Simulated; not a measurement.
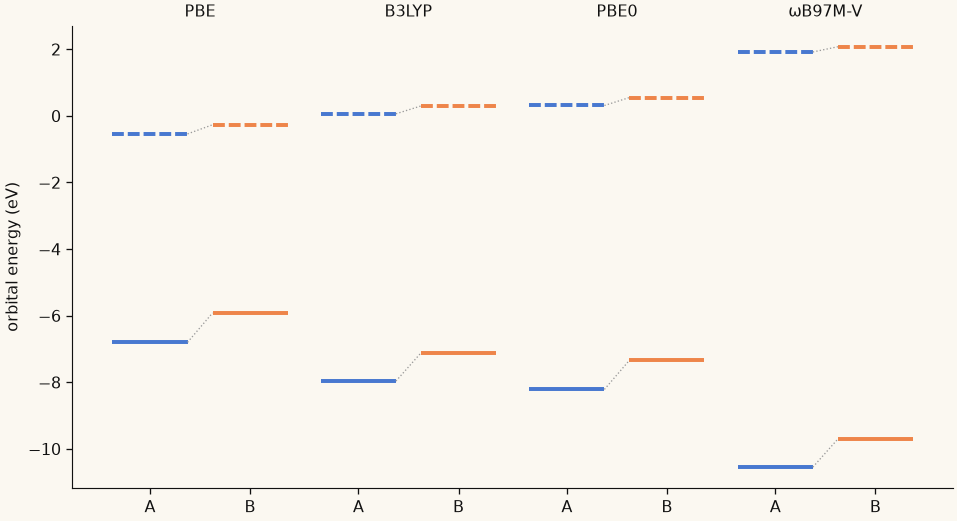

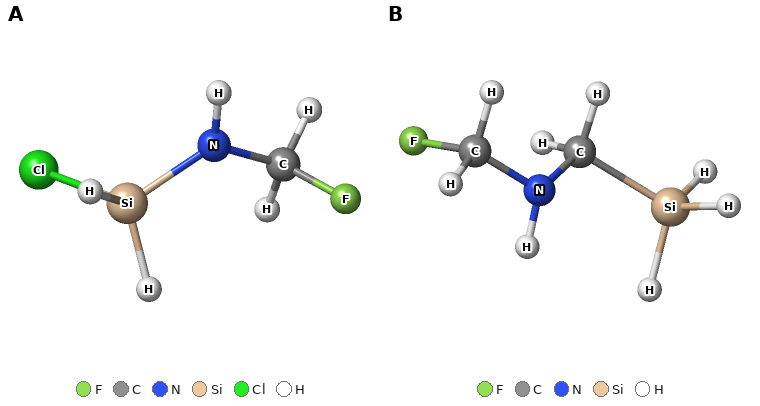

One change: A, CH₅ClFNSi (SMILES FCN[SiH2]Cl), becomes B, C₂H₈FNSi (SMILES FCNC[SiH3]). SiH₂Cl (bound through Si) on N is replaced by CH₅Si (bound through C). HOMO (solid) and LUMO (dashed) computed in def2-TZVPP at PBE0-D4/def2-TZVP geometries, both minima by their frequencies, gas phase. Empty levels above zero depend strongly on the basis.

What does the change do to HOMO and LUMO?

PBE: the HOMO rises by 0.88 eV, the LUMO rises by 0.27 eV, and the separation goes from 6.26 to 5.65 eV. B3LYP: the HOMO rises by 0.85 eV, the LUMO rises by 0.24 eV, and the separation goes from 8.03 to 7.42 eV. PBE0: the HOMO rises by 0.88 eV, the LUMO rises by 0.24 eV, and the separation goes from 8.53 to 7.89 eV. ωB97M-V: the HOMO rises by 0.84 eV, the LUMO rises by 0.16 eV, and the separation goes from 12.47 to 11.78 eV.

Do the functionals agree on the effect?

They agree on the direction for both levels; the HOMO shift lies between 0.84 and 0.88 eV and the LUMO shift between 0.16 and 0.27 eV, while the separations themselves differ by up to 6.2 eV between functionals.

Note: one conformer of each flexible molecule.
